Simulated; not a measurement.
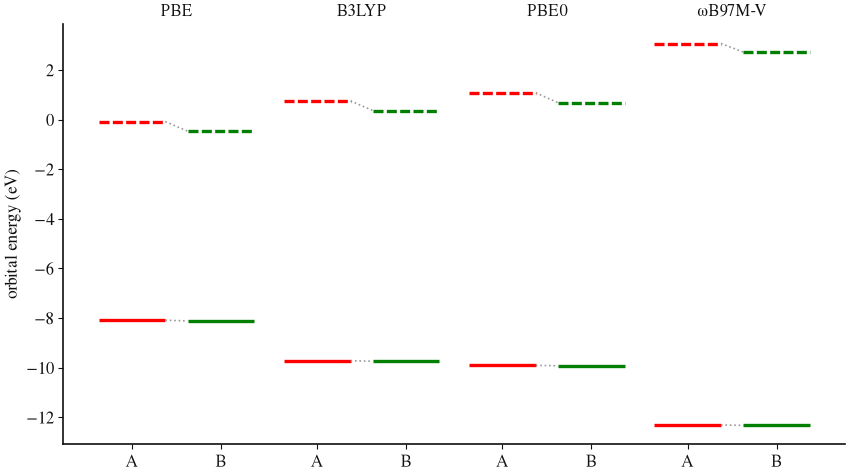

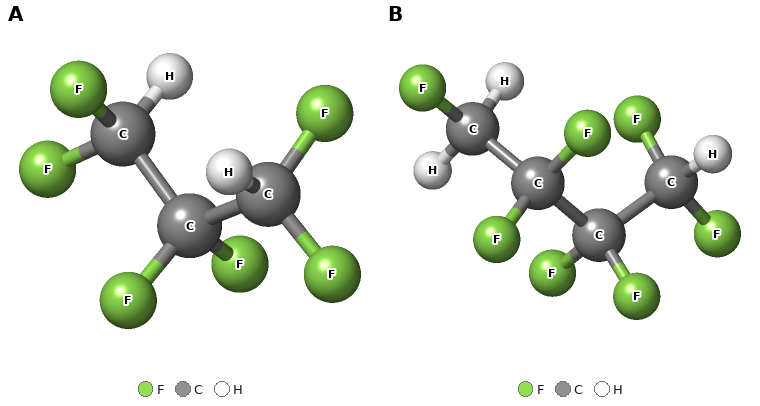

One change: A, C₃H₂F₆ (SMILES FC(F)C(F)(F)C(F)F), becomes B, C₄H₃F₇ (SMILES FCC(F)(F)C(F)(F)C(F)F). H on C is replaced by CH₂F (bound through C). HOMO (solid) and LUMO (dashed) computed in def2-TZVPP at PBE0-D4/def2-TZVP geometries, both minima by their frequencies, gas phase. Empty levels above zero depend strongly on the basis.

What does the change do to HOMO and LUMO?

Answer. PBE: the HOMO falls by 0.03 eV, the LUMO falls by 0.39 eV, and the separation goes from 8.01 to 7.65 eV. B3LYP: the HOMO falls by 0.02 eV, the LUMO falls by 0.39 eV, and the separation goes from 10.47 to 10.10 eV. PBE0: the HOMO falls by 0.02 eV, the LUMO falls by 0.40 eV, and the separation goes from 10.99 to 10.60 eV. ωB97M-V: the HOMO falls by 0.02 eV, the LUMO falls by 0.34 eV, and the separation goes from 15.38 to 15.05 eV.

Do the functionals agree on the effect?

Answer. They agree on the direction for both levels; the HOMO shift lies between −0.03 and −0.02 eV and the LUMO shift between −0.40 and −0.34 eV, while the separations themselves differ by up to 7.4 eV between functionals.

Known limits of this run: one conformer of each flexible molecule.
